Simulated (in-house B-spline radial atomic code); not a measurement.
A free Sm atom; electrons: [Xe] 4f6 6s2 (high spin). It is put inside a hard spherical wall of varying radius. Method: non-relativistic PBE, spin-polarised, spherical fractional occupations, point nucleus, hard spherical wall, basis-set limit; computed with an in-house B-spline radial code. Wanted, and plotted below: the energy of other fillings against the starting one at the same radius, on a scale that is linear within ±10 eV and logarithmic beyond.

Against 4f6 6s2: 4d9 4f6 5s2 5p6 5f1 6s2 lies 139.3 eV above it at 7.1 bohr and never crosses it, ending at 401.0 eV at 1.29 bohr; 4d10 4f6 5s2 5p5 6s2 6d1 lies 28.5 eV above it at 7.1 bohr and never crosses it, ending at 616.2 eV at 1.29 bohr. At the tightest wall the lowest of the fillings run is 4f6 6s2; others weren't tried.

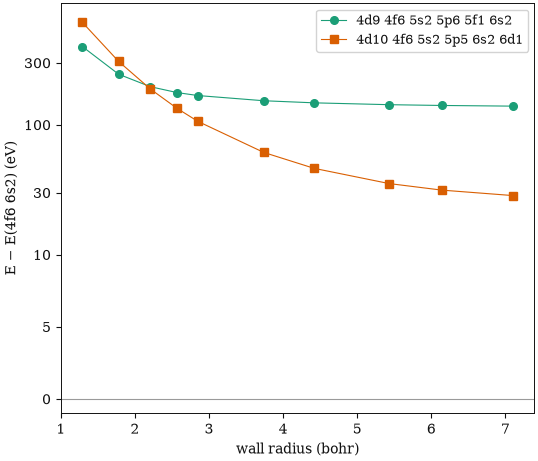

Time and hardware: 30 timed runs behind this took 0.05 to 0.09 s of wall time each (median 0.06 s), on one thread (processor not recorded).
